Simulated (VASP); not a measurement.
# Driving VASP from ASE on YTe

Do ASE scripts that read YTe from different structure formats give one answer, and do several routes find one equilibrium volume? All runs use LDA. Left out of this account: 1 further run (self-consistent run: a reference on another mesh). The start is a cell from a database of measured crystal structures.

Method: LDA; plane waves and PAW (Y_sv, Te), in VASP 6.6.1.

## 1. Set-up

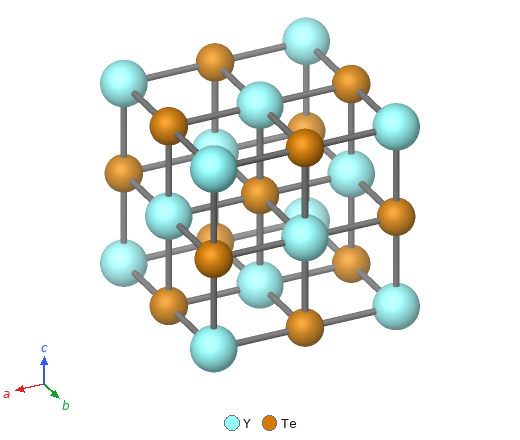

Start, viewed from a free direction; yttrium light teal, tellurium orange. This picture shows the conventional cell, with its axes. Some periodic images of atoms are drawn too.

Coordinates:

```xyz
2
Lattice="0.0000 3.0570 3.0570 3.0570 0.0000 3.0570 3.0570 3.0570 0.0000" Properties=species:S:1:pos:R:3 pbc="T T T"
Y     0.0000    0.0000    0.0000
Te    3.0570    3.0570    3.0570
```

## 2. A single point (LDA, through ASE)

A single point through ASE, with the structure typed into the script.

Input file run.py:

```python
import numpy as np
from ase.calculators.vasp import Vasp
from ase import Atoms
from ase.dft.bandgap import bandgap

atoms = Atoms(['Y', 'Te'],
              cell=[[0.0, 3.057, 3.057], [3.057, 0.0, 3.057], [3.057, 3.057, 0.0]],
              scaled_positions=[[0.0, 0.0, 0.0], [0.5, 0.5, 0.5]],
              pbc=True)

calc = Vasp(
    xc='lda',
    pp='LDA',
    prec='Accurate',
    encut=400,
    ediff=1e-06,
    nelm=100,
    ismear=-1,
    sigma=0.05,
    lreal=False,
    algo='Normal',
    nbands=14,
    lasph=True,
    lorbit=11,
    lwave=False,
    lcharg=False,
    kpar=2,
    isif=2,
    pp_version='64',
    setups={'Y': '_sv', 'Te': ''},
    kpts=(11, 11, 11),
    gamma=True,
    txt='vasp.out',
)
atoms.calc = calc

print("energy (eV):", round(atoms.get_potential_energy(), 6))
print("Fermi level (eV):", round(calc.get_fermi_level(), 4))
print("forces (eV/A):")
print(np.round(atoms.get_forces(), 4))
print("stress (GPa, Voigt, tension positive):", np.round(atoms.get_stress() * 160.21766, 3))
gap, p1, p2 = bandgap(calc, direct=False)
print("gap on the mesh (eV):", round(gap, 4))
```

PAW data sets: Y_sv and Te (LDA family, release 64).

On the command line:

```sh
$ export ASE_VASP_COMMAND="mpirun -np 2 vasp_std"
$ python run.py
```

Output:

```text
energy (eV): -13.563049
Fermi level (eV): 6.7617
forces (eV/A):
[[ 0. -0.  0.]
 [-0.  0. -0.]]
stress (GPa, Voigt, tension positive): [ 2.746  2.746  2.746 -0.     0.    -0.   ]
gap on the mesh (eV): 0.0
```

The job ended after 16 s (2 MPI ranks of AMD EPYC 7R43, shared host; peak memory 0.26 GiB; 24 s of CPU time).

The logs omit lines about the potential files and the build; timing stands in the text.

ASE turned this into the INCAR:

```
ENCUT = 400.000000
SIGMA = 0.050000
EDIFF = 1.00e-06
ALGO = Normal
PREC = Accurate
ISIF = 2
ISMEAR = -1
KPAR = 2
LORBIT = 11
NBANDS = 14
NELM = 100
LASPH = .TRUE.
LCHARG = .FALSE.
LWAVE = .FALSE.
LREAL = .FALSE.
```

The KPOINTS that ASE wrote:

```
KPOINTS created by Atomic Simulation Environment
0
Gamma
11 11 11
0 0 0
```

vasp.out:

```text
[banner, memory and clock lines left out]
running    2 mpi-ranks, on    1 nodes
 distrk:  each k-point on    1 cores,    2 groups
 distr:  one band on    1 cores,    1 groups

 POSCAR found type information on POSCAR Y Te
 POSCAR found :  2 types and       2 ions
 LDA part: xc-table for (Slater(with rela. corr.)+CA(PZ))
 , standard interpolation
 POSCAR, INCAR and KPOINTS ok, starting setup
 FFT: planning ... GRIDC
 FFT: planning ... GRID_SOFT
 FFT: planning ... GRID
 WAVECAR not read
 entering main loop
       N       E                     dE             d eps       ncg     rms          rms(c)
DAV:   1     0.495742051192E+02    0.49574E+02   -0.65270E+03  1568   0.867E+02
DAV:   2    -0.112091163813E+02   -0.60783E+02   -0.58438E+02  2078   0.188E+02
DAV:   3    -0.139973572501E+02   -0.27882E+01   -0.27654E+01  2272   0.319E+01
DAV:   4    -0.140934708810E+02   -0.96114E-01   -0.96066E-01  1970   0.610E+00
DAV:   5    -0.140948458065E+02   -0.13749E-02   -0.13749E-02  2218   0.651E-01    0.227E+01
DAV:   6    -0.136368946162E+02    0.45795E+00   -0.77949E-01  1816   0.489E+00    0.162E+01
DAV:   7    -0.135872246971E+02    0.49670E-01   -0.54491E-01  2190   0.410E+00    0.302E+00
DAV:   8    -0.135689385696E+02    0.18286E-01   -0.14154E-01  1742   0.227E+00    0.309E-01
DAV:   9    -0.135682605392E+02    0.67803E-03   -0.73278E-03  1736   0.587E-01    0.155E-01
DAV:  10    -0.135683067004E+02   -0.46161E-04   -0.34193E-04  2132   0.132E-01    0.154E-01
DAV:  11    -0.135682964368E+02    0.10264E-04   -0.11214E-04  1952   0.776E-02    0.643E-02
DAV:  12    -0.135682957606E+02    0.67620E-06   -0.99484E-06  1640   0.282E-02
   1 F= -.13568296E+02 E0= -.13563049E+02  d E =-.104926E-01
```

OUTCAR, selected parts (step 2):

```text
ion  position               nearest neighbor table
   1  0.000  0.000  0.000-   2 3.06   2 3.06   2 3.06   2 3.06   2 3.06   2 3.06
   2  0.500  0.500  0.500-   1 3.06   1 3.06   1 3.06   1 3.06   1 3.06   1 3.06

  LATTYP: Found a face centered cubic cell.
 ALAT       =     6.1140000000

 Subroutine GETGRP returns: Found 48 space group operations
 (whereof 48 operations were pure point group operations)

The static configuration has the point symmetry O_h .

 Found     56 irreducible k-points:

   k-points           NKPTS =     56   k-points in BZ     NKDIM =     56   number of bands    NBANDS=     14

   dimension x,y,z NGX =    28 NGY =   28 NGZ =   28
   dimension x,y,z NGXF=    56 NGYF=   56 NGZF=   56

   ENCUT  =  400.0 eV  29.40 Ry    5.42 a.u.   7.05  7.05  7.05*2*pi/ulx,y,z

   NELECT =      17.0000    total number of electrons

 k-points in reciprocal lattice and weights: KPOINTS created by Atomic Simulation Env
   0.00000000  0.00000000  0.00000000       0.001
   0.09090909  0.00000000  0.00000000       0.006
   0.18181818  0.00000000  0.00000000       0.006
   0.27272727  0.00000000  0.00000000       0.006
   0.36363636  0.00000000  0.00000000       0.006
   0.45454545  0.00000000  0.00000000       0.006
   0.09090909  0.09090909  0.00000000       0.005
   0.18181818  0.09090909  0.00000000       0.018
   0.27272727  0.09090909  0.00000000       0.018
[...]
-0.36363636  0.45454545  0.18181818       0.018
  -0.27272727  0.45454545  0.18181818       0.018

 average (electrostatic) potential at core
       1 -34.9134       2 -89.3686

 E-fermi :   6.7617

 k-point     1 :       0.0000    0.0000    0.0000
  band No.  band energies     occupation
    ...
      7       4.5912      2.00000
      8       4.5912      2.00000
      9       6.4979      1.98982
     10       6.4979      1.98982
     11       6.4979      1.98982
     12       7.0968      0.00245
     13       7.0968      0.00245
     14       8.1406      0.00000

 k-point     2 :       0.0909    0.0000    0.0000
  band No.  band energies     occupation
    ...
      7       4.2871      2.00000
      8       4.2871      2.00000
      9       6.6368      1.84780
     10       6.6368      1.84780
     11       6.6560      1.78425
     12       7.5016      0.00000
     13       7.5016      0.00000
     14       8.6690      0.00000

 k-point     3 :       0.1818    0.0000    0.0000
  band No.  band energies     occupation
    ...
      4     -16.8934      2.00000
      5      -6.1698      2.00000
      6       2.8764      2.00000
      7       3.7277      2.00000
      8       3.7277      2.00000
      9       6.8201      0.47442
     10       6.9514      0.04397
     11       6.9514      0.04397
     12       8.4455      0.00000
     13       8.4455      0.00000
    ...

  Total       -0.9793012     -0.9793012     -0.9793012     -0.0000000      0.0000000     -0.0000000
  in kB      -27.4606345    -27.4606345    -27.4606345     -0.0000000      0.0000000     -0.0000000
  external PRESSURE =     -27.4606345 kB  Pullay stress =       0.0000000 kB

  energy-cutoff  :      400.00
  volume of cell :       57.14
      direct lattice vectors                 reciprocal lattice vectors
     0.000000000  3.057000000  3.057000000    -0.163559045  0.163559045  0.163559045
     3.057000000  0.000000000  3.057000000     0.163559045 -0.163559045  0.163559045
     3.057000000  3.057000000  0.000000000     0.163559045  0.163559045 -0.163559045

 POSITION                                       TOTAL-FORCE (eV/Angst)
 -----------------------------------------------------------------------------------
      0.00000      0.00000      0.00000         0.000000     -0.000000      0.000000
      3.05700      3.05700      3.05700        -0.000000      0.000000     -0.000000
 -----------------------------------------------------------------------------------
    total drift:                                0.000000      0.000000      0.000000

  FREE ENERGIE OF THE ION-ELECTRON SYSTEM (eV)
  ---------------------------------------------------
  free  energy   TOTEN  =       -13.5682957606 eV

  energy  without entropy=      -13.5578031845  energy(sigma->0) =      -13.56304947

 total charge
# of ion       s       p       d       f       tot
--------------------------------------------------
    1        2.153   6.258   1.075   0.036   9.522
    2        1.339   2.150   0.047   0.000   3.536
--------------------------------------------------
tot          3.492   8.408   1.122   0.036  13.059

[... 3 further parts left out ...]
```

This run has no spin polarisation. Its electron count is odd, so without a moment it is a metal by construction. At this level the cell is under a tension of 2.7 GPa, so at these settings it is away from equilibrium.

This step gave:

```yaml
electronic_steps: 12
electrons: 17
bands: 14
irreducible_k_points: 56
symmetry_operations: 48
free_energy_toten: -13.57 eV
energy_at_zero_smearing: -13.56 eV
fermi_energy: 6.762 eV
pressure: -2.746 GPa
metallic: yes
```

The pressure is -2.75 GPa and the largest force 0.000 eV/Å, so the cell is not at a minimum at these settings.

(Continued in part 2 of 4.)

[Lines on the potential files, build, host, timing and source positions are cut from VASP's logs without a mark.]

[Logs are printed without paths, hosts, clocks, repeated set-up lines and the standing remarks that a program may print on its own settings, such as how far it seeks lower states.]

[Hosts, paths, dates, database ids (printed as entryN), source tags and the programs' standing remarks are cut or masked in the printed files.]

[A measured line is paired with the nearest computed mode of its activity, which favours agreement.]

[In band tables of VASP the shares of atoms and orbitals are scaled to a sum of 1 inside the atoms' spheres.]
